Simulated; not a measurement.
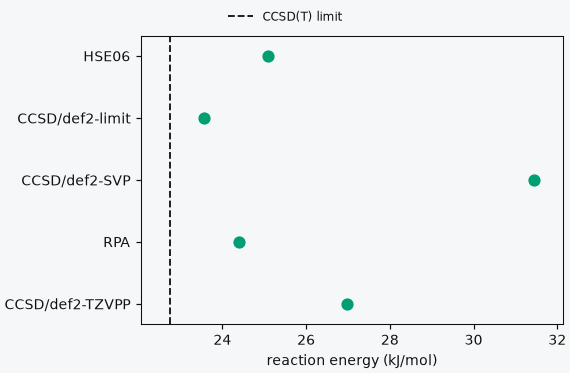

Electronic reaction energy of C₃H₇ClSn (C[CH](C)[Sn][Cl]) [singlet] + C₂H₆FGeN (C[N](C)[Ge][F]) [singlet] → C₂H₆ClNSn (C[N](C)[Sn][Cl]) [singlet] + C₃H₇FGe (C[CH](C)[Ge][F]) [singlet] (SMILES in brackets) at several levels (functionals in def2-TZVPP unless a basis is named), isolated molecules at PBE0-D4 triple-zeta geometries, minima by their frequencies, no zero-point or thermal terms. The line is frozen-core CCSD(T) at the basis limit (MP2 extrapolated from triple and quadruple zeta, plus CCSD(T) less MP2 in a smaller set). RPA holds a correlation term that converges slowly with the basis, so part of the distance to the limit is basis error. The distance of CCSD/def2-SVP and CCSD/def2-TZVPP to the limit includes basis error. Core potentials past Kr.

What do zero-point energy and temperature add?

Zero-point change −1.2 kJ/mol; at 298.15 K and 1 bar the CCSD(T) limit plus thermal terms gives an enthalpy of reaction of 22.1 and a free energy of 19.3 kJ/mol (harmonic PBE0-D4 modes, ideal gas).

Which level comes closest to the line (CCSD(T) limit), and which misses most?

Closest CCSD/def2-limit (23.6 kJ/mol), against 22.8 kJ/mol; farthest CCSD/def2-SVP (31.4 kJ/mol).

Note: no scalar relativity up to krypton; outer-core shells are correlated without core-valence functions, which makes the correlated values less sure; spin-orbit coupling is left out, and with Sn it can shift these values; one conformer of each flexible molecule.
